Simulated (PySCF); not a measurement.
# C₅H₅BrN₂: what the fields show

```xyz
13

C     1.9414   -0.3791   -0.0011
C     0.4613   -0.2363    0.0072
N    -0.2729   -1.3376    0.0840
C    -1.5865   -1.2160    0.0932
N    -2.2677   -0.0878    0.0328
C    -1.5646    1.0294   -0.0453
C    -0.1794    1.0065   -0.0627
Br    0.8130    2.6213   -0.1758
H     2.3546    0.0471   -0.9149
H     2.2036   -1.4306    0.0637
H     2.3750    0.1604    0.8404
H    -2.1589   -2.1315    0.1560
H    -2.1234    1.9547   -0.0950
```

Geometry: GFN2-xTB.

Level of theory: PBE0/def2-SVPD, SCF density, gas phase (PySCF 2.14.0).

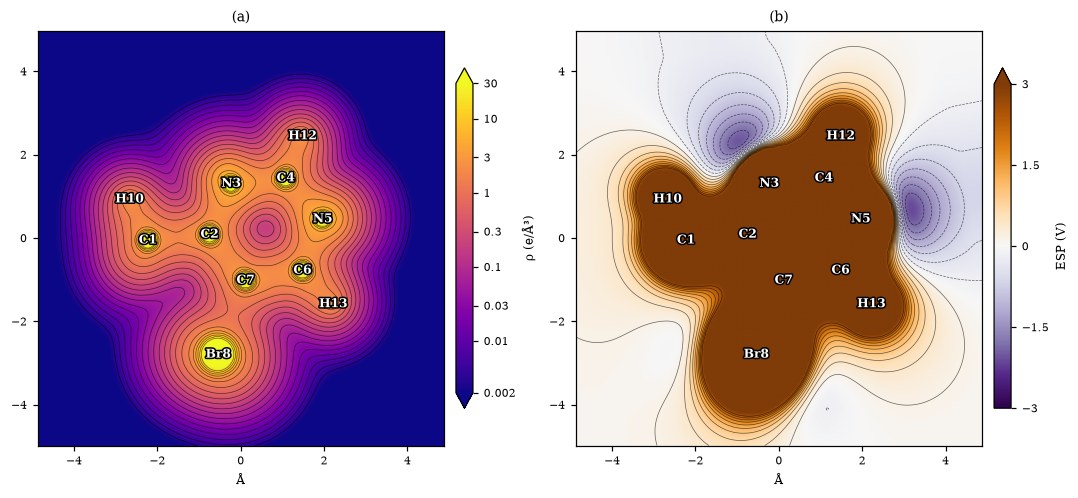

Figure 1. (a) total electron density; (b) molecular electrostatic potential on the plane of atoms C4, N5 and C6.

> What does the map show?

The plane passes through C, N, Br and H nuclei. C–N (1.32 Å): the density is about 2.6 e/Å³ at the midpoint. C–C (1.39 Å): the density is about 2.1 e/Å³ at the midpoint. C–Br (1.90 Å): ρ at the midpoint is about 1.1 e/Å³. C–H (1.08 Å): ρ at the midpoint is about 2.1 e/Å³. C–C (1.49 Å): ρ is about 1.8 e/Å³ halfway. In this plane, outside the dense part of the molecule, the potential is most negative (−2.1 V) near N5.

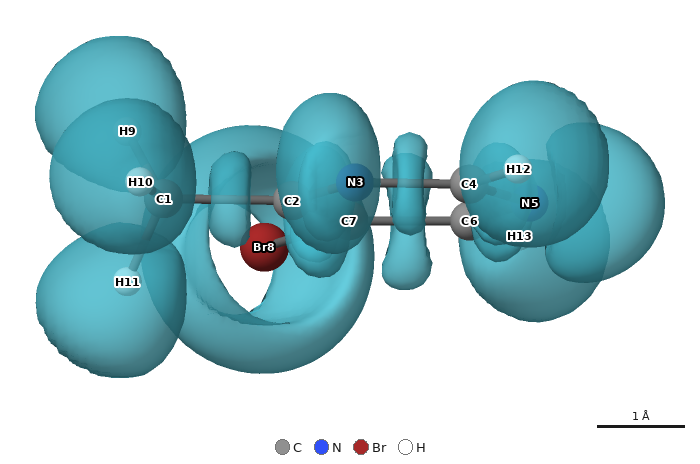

Figure 2. Isosurface of the ELF at 0.8 (cyan), seen from one side. Only the valence region is drawn (cores and ρ < 0.01 e/Å³ removed).

> Identify the bonds, lone pairs and shells in this picture.

The ELF exceeds this value in one region between bonded Br–C atoms (shared pairs), three regions between bonded C–C atoms (shared pairs), four regions between bonded C–N atoms (shared pairs), five regions around hydrogen nuclei, one ring or bowl of non-bonding electrons around Br and two lobes on N, pointing away from the bonds (lone pairs).


C–N (1.32 Å): the ELF peaks at about 0.90 between the atoms; a covalent bond. C–C (1.39 Å): the ELF peaks at about 0.95 between the atoms; a covalent bond.

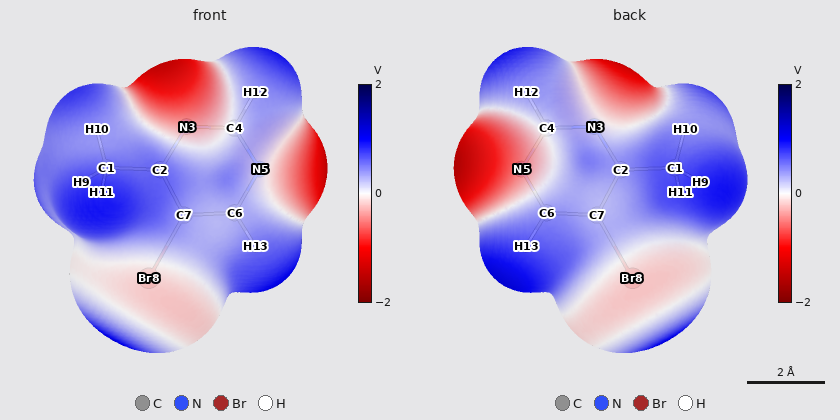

Figure 3. The molecular electrostatic potential painted on the density surface at 0.002 e/bohr³, seen from the front and from behind; the colour scale runs from red (negative) to blue (positive).

> Where is the surface potential most negative and most positive?

The most negative region (about −1.5 V) lies over N5, the most positive (about +1.1 V) over Br8 and H13. Br8 shows a σ-hole: about +1.1 V at the tip opposite its bond, against about −0.1 V on its flanks. N5 is a likely acceptor of a hydrogen bond.

> How polar is the molecule by this calculation?

Its dipole moment is 1.30 D.

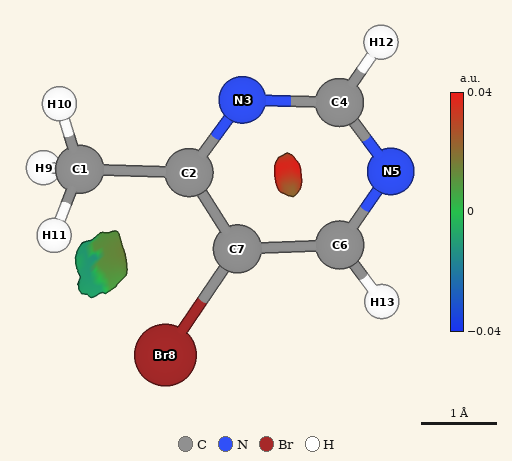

Figure 4. Non-covalent interaction (NCI) plot: the surface where the reduced density gradient is 0.5, for densities under 0.05 a.u., coloured by sign(λ₂)ρ; seen at a tilt.

> What holds or crowds the atoms apart from the covalent bonds?

- Between C1 and C2 on one side and Br8 on the other: a weak contact, attractive (blue-green) on one side and crowded (olive to red) on the other
- Inside the ring or cage of C2, N3, C4, N5, C6 and C7: steric crowding (red)

Cost: the TDDFT PBE0/def2-SVPD run behind this (13 atoms in its input) took 56 s of wall time on one thread of Intel Xeon Platinum 8488C, with a peak memory of 0.94 GiB. The host was shared with other jobs, which can slow a run.
